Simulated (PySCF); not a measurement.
## Electronic structure of F5LiO4Si2Ti in real space

```xyz
13

F    -1.5771    1.9326   -0.2287
Si   -0.8762   -1.2036    0.4420
F    -2.0711   -1.9733   -0.2498
O    -0.0516   -0.2679   -0.7771
Si    1.3918   -0.9327   -0.0579
F     2.3316   -1.4464   -1.2201
F     1.0274    2.2441   -0.8025
O     0.4786   -2.1177    0.6240
Ti   -0.0296    1.3727    0.2092
F     0.2725    1.9280    1.8813
O     1.7614    0.1487    1.0029
O    -1.0051   -0.1822    1.6129
Li    0.5390    0.2122    2.1614
```

Geometry: GFN2-xTB.

The calculation used PySCF 2.14.0, PBE0-D3(BJ)/def2-SVP, SCF density, gas phase.

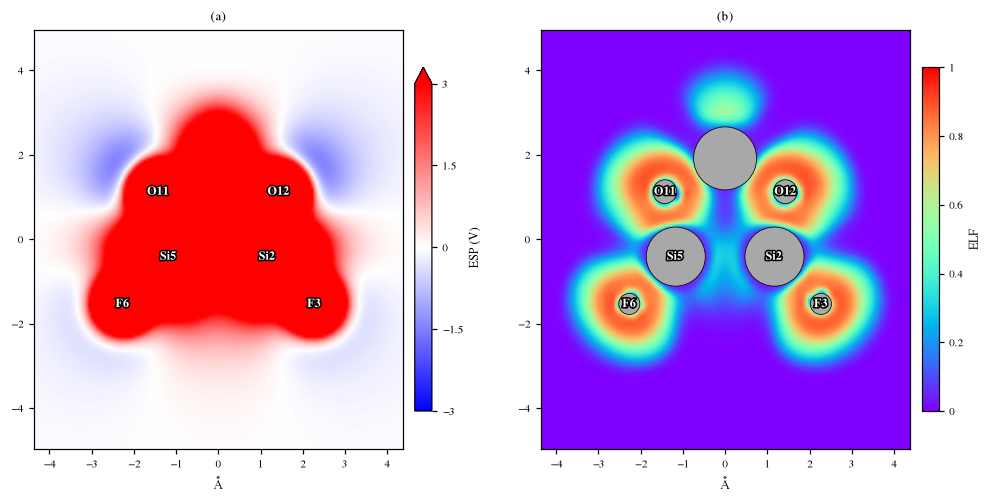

Figure 1. (a) molecular electrostatic potential; (b) ELF on the plane of atoms Si2, Si5 and O11. Grey discs cover the atomic cores in the ELF map.

**What do the fields say about this system?**

- The plane passes through Si, F and O nuclei.
- Si–O (1.56 Å): the ELF peaks at about 0.85 between the atoms.
- Si–F (1.58 Å): the ELF peaks at about 0.85 in the valence shell of F, 0.6 Å from its nucleus, and is about 0.50 at the midpoint.
- Si–Si (2.34 Å): the ELF is about 0.30 at the midpoint.
- The ELF also peaks beside F6 and F3, away from the bonds: lone-pair regions.
- In this plane, outside the dense part of the molecule, the potential is most negative (−1.4 V) near O11 and O12.

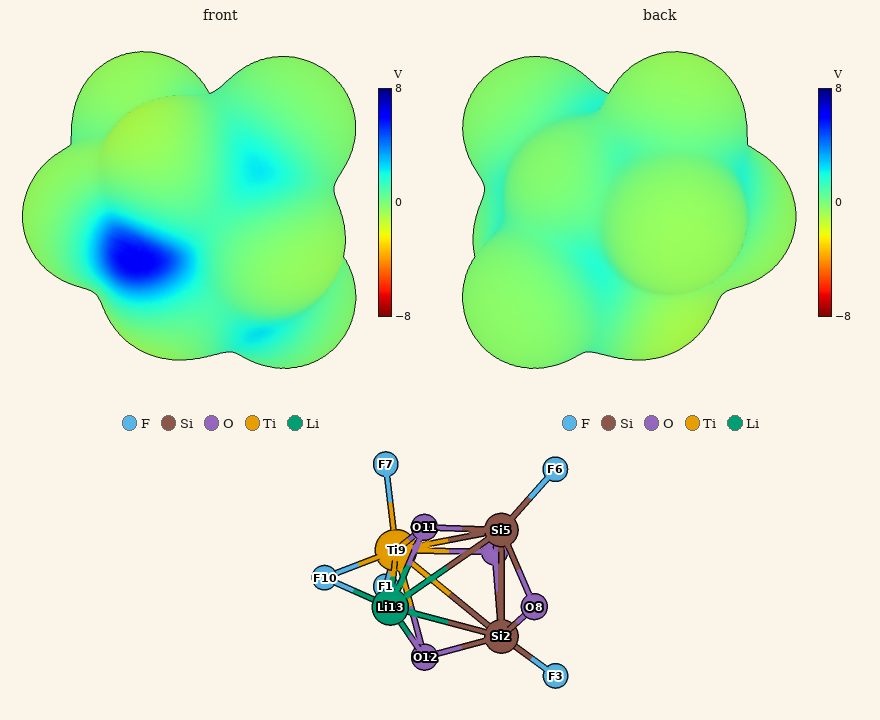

Figure 2. The molecular electrostatic potential painted on the density surface at 0.001 e/bohr³, seen from the front and from behind; red is negative and blue positive. The bare structure is drawn below in the same view.

**Describe the electrostatic potential map.**

The most negative region (about −0.9 V) lies over O11 and O12, the most positive (about +5.9 V) over Li13.

**How polar is the molecule by this calculation?**

Its dipole moment is 1.95 D.

Cost: the PySCF run behind this (13 atoms in its input) took 4 min on one thread of Intel Xeon at 2.5 GHz, with a peak memory of 0.92 GiB. The host was shared with other jobs, which can slow a run.
